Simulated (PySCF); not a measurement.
Input file:

```
{"job": {"kind": "epr", "basis": "pcH-1"}, "charge": 0, "multiplicity": 2}
N      2.644012    -0.425323    -0.185215
C      1.597928     0.002495    -0.060829
Si    -0.165825     0.774132     0.060751
N     -0.999676    -0.742145    -0.120243
O     -0.396295     1.941320    -0.879525
H     -0.113355     0.895920     1.533679
H     -0.849589    -1.558600     0.446634
H     -1.708143    -0.878386    -0.819817
```

Command:

```sh
OMP_NUM_THREADS=1 python probes_run.py task.json out
```

Geometry: GFN2-xTB.

All numbers below come from PySCF 2.14.0, density-fitted response routines, UKS B3LYP, pcH-1 on C H N O Si, non-relativistic, mean-field spin-orbit, GIAO.

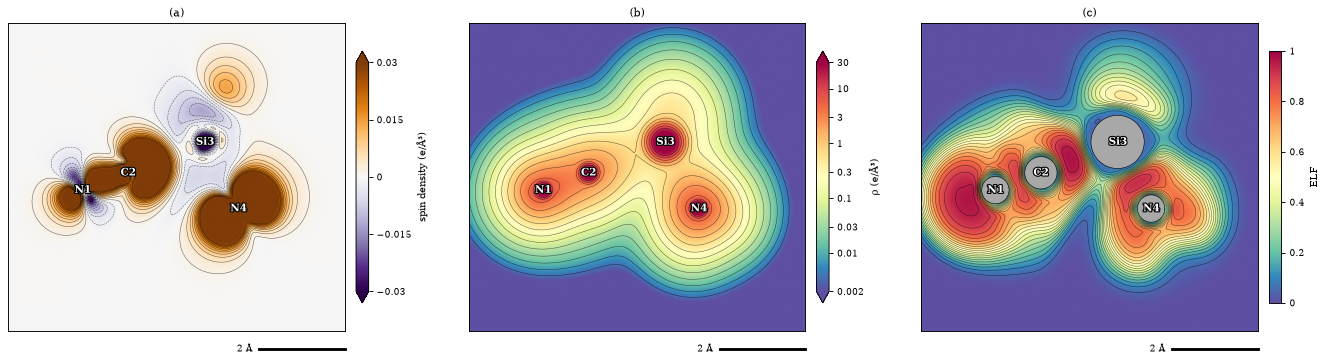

CH3N2OSi (doublet). (a) spin density (α minus β); (b) total electron density; (c) electron localisation function on the plane of atoms C2, Si3 and N4. Grey discs cover the atomic cores in the ELF map.

**What does the map show?**

- The section cuts through N, C and Si sites.
- C–N (1.14 Å): ρ is about 3.7 e/Å³ halfway; the ELF peaks at about 0.90 between the atoms; a multiple bond.
- Si–N (1.74 Å): ρ at the midpoint is about 1.1 e/Å³; the ELF peaks at about 0.95 between the atoms (a shared but strongly polarised pair).
- C–Si (1.93 Å): ρ at the midpoint is about 0.79 e/Å³; the ELF peaks at about 1 between the atoms (localised, covalent bonding).
- The ELF also peaks beside N1, away from the bonds: non-bonding electrons, paired or unpaired.
- The unpaired spin (1 electron) lies mostly on O5 (about 0.4), N4 (about 0.2), H6 (about 0.1) and C2 (about 0.1), in electrons by Hirshfeld's partition.

The PySCF run behind this (8 atoms in its input) took 17 s on one thread of Arm Neoverse V2, with a peak memory of 0.64 GiB. The host was shared with other jobs.
